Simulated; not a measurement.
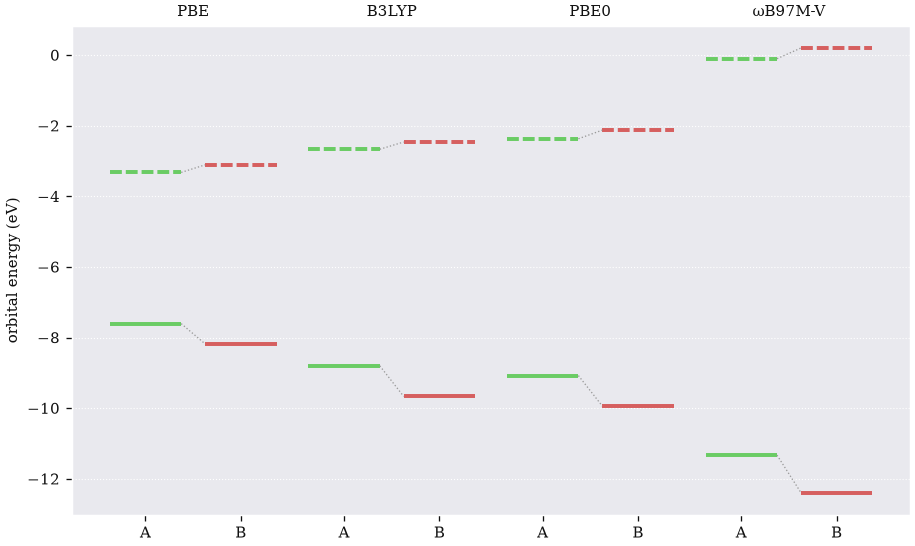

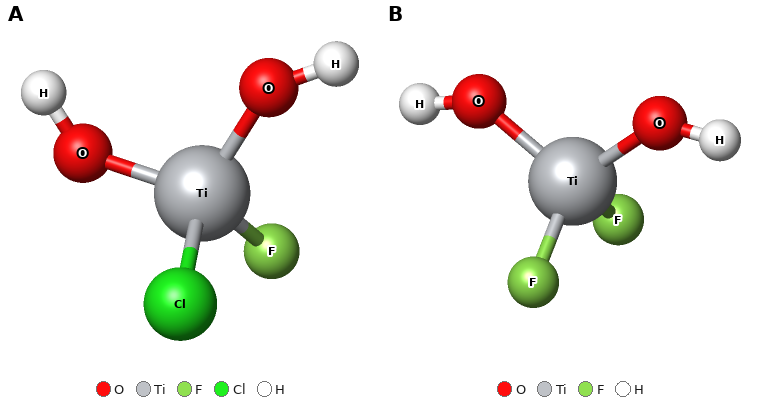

One change: A, TiH₂O₂ClF (SMILES [OH][Ti]([OH])([F])[Cl]), becomes B, TiH₂O₂F₂ (SMILES [OH][Ti]([OH])([F])[F]). Cl on Ti is replaced by F. HOMO (solid) and LUMO (dashed) computed in def2-TZVPP at PBE0-D4/def2-TZVP geometries, both minima by their frequencies, gas phase. Empty levels above zero depend strongly on the basis.

Q: What does the change do to HOMO and LUMO?

A: PBE: the HOMO falls by 0.57 eV, the LUMO rises by 0.21 eV, and the separation goes from 4.28 to 5.07 eV. B3LYP: the HOMO falls by 0.86 eV, the LUMO rises by 0.20 eV, and the separation goes from 6.14 to 7.20 eV. PBE0: the HOMO falls by 0.86 eV, the LUMO rises by 0.24 eV, and the separation goes from 6.71 to 7.81 eV. ωB97M-V: the HOMO falls by 1.06 eV, the LUMO rises by 0.30 eV, and the separation goes from 11.23 to 12.59 eV.

Q: Do the functionals agree on the effect?

A: They agree on the direction for both levels; the HOMO shift lies between −1.06 and −0.57 eV and the LUMO shift between 0.20 and 0.30 eV, while the separations themselves differ by up to 7.5 eV between functionals.
